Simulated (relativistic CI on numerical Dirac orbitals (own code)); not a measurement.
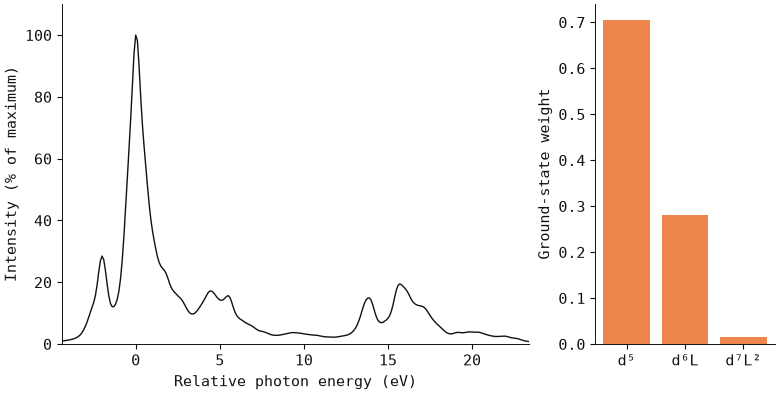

L₂,₃ X-ray absorption of nominal Co⁴⁺ (d⁵) with Δ = 1.1, U_dd = 7.1, U_pd = 9.6, 10Dq = 1 (ligand 1.4), V(eg) = 2.05, V(t2g) = −0.94 eV, final-state hopping scaled by 1. Charge-transfer multiplet model of a cubic metal–ligand cluster, up to 2 ligand holes (L), atomic integrals computed for Dirac–Coulomb–Breit ions and scaled by 0.9, 300 K, Voigt broadening (Lorentzian 0.4 eV, Gaussian 0.3 eV). Energies are counted from the highest peak in the lower part of the range.

### Describe the spectrum and the ground state.

The main maxima lie at −2.0 eV (28), 0.0 eV (100), 4.5 eV (17), 5.5 eV (16), 13.9 eV (15) and 15.7 eV (19), heights in % of the largest. The features below about 12 eV belong to the L₃ edge, those above mostly to the L₂ edge. The ground state is 70 % d⁵, 28 % d⁶L and 2 % d⁷L², with 5.31 d electrons and S = 2.50.
